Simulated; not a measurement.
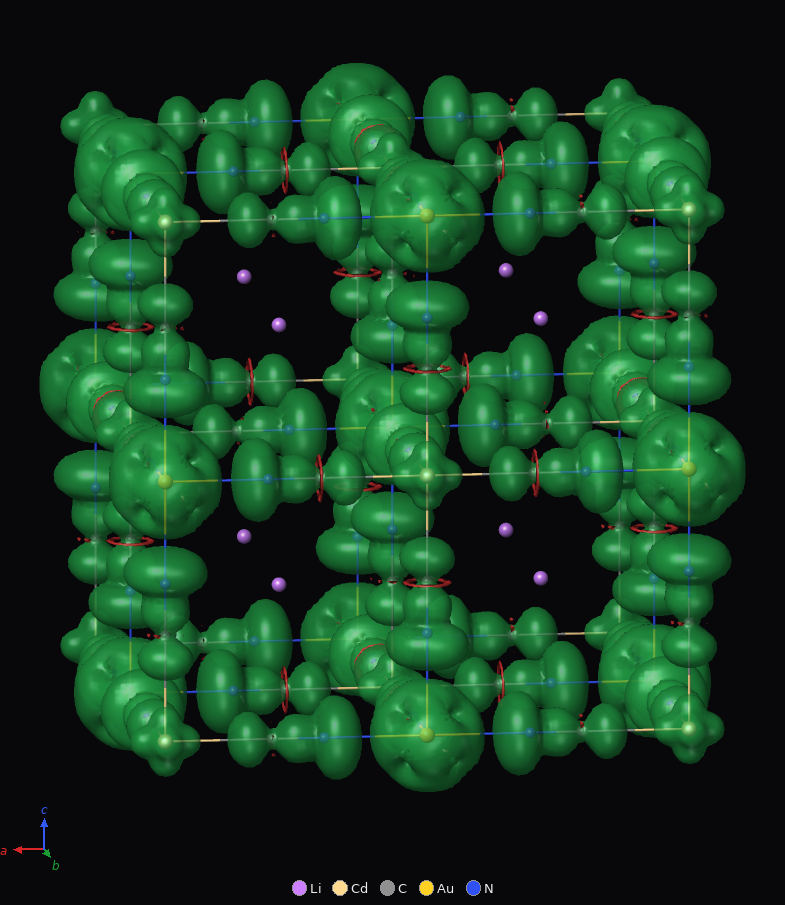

Figure 1: Li$_{2}$CdAuC$_{6}$N$_{6}$. Isosurfaces of the spin density (up minus down) at +0.004 (green) and −0.004 e/Å³ (red), seen at an oblique angle. Sticks mark near contacts.

Space group Fm-3m; a structure generated by program, which may or may not match a known phase; spin-polarised.

Method: DFT PBE, scalar-relativistic, plane waves, PAW.

Core electrons are frozen (PAW), and the valence fields are smoothed inside the atomic spheres.

Li$_{2}$CdAuC$_{6}$N$_{6}$, 64 atoms, a = 11.78 Å, b = 11.78 Å, c = 11.78 Å, α = 90.00°, β = 90.00°, γ = 90.00°.

### Where is the spin, and how is it ordered?

The largest spin moments sit on Au: +0.5 μB (×4) in one cell of 64 atoms: parallel main moments, as they must be, since the calculation's own cell holds one magnetic site. The cell of the calculation (16 atoms) carries 1.0 μB of net spin moment.

Time and hardware: the PBE cell relaxation behind this (16 atoms in its input) needed 4 min of wall time on one thread of AMD EPYC 7R13 (Zen 3), with a peak memory of 1.2 GiB. The host was shared, and the program was a development build.
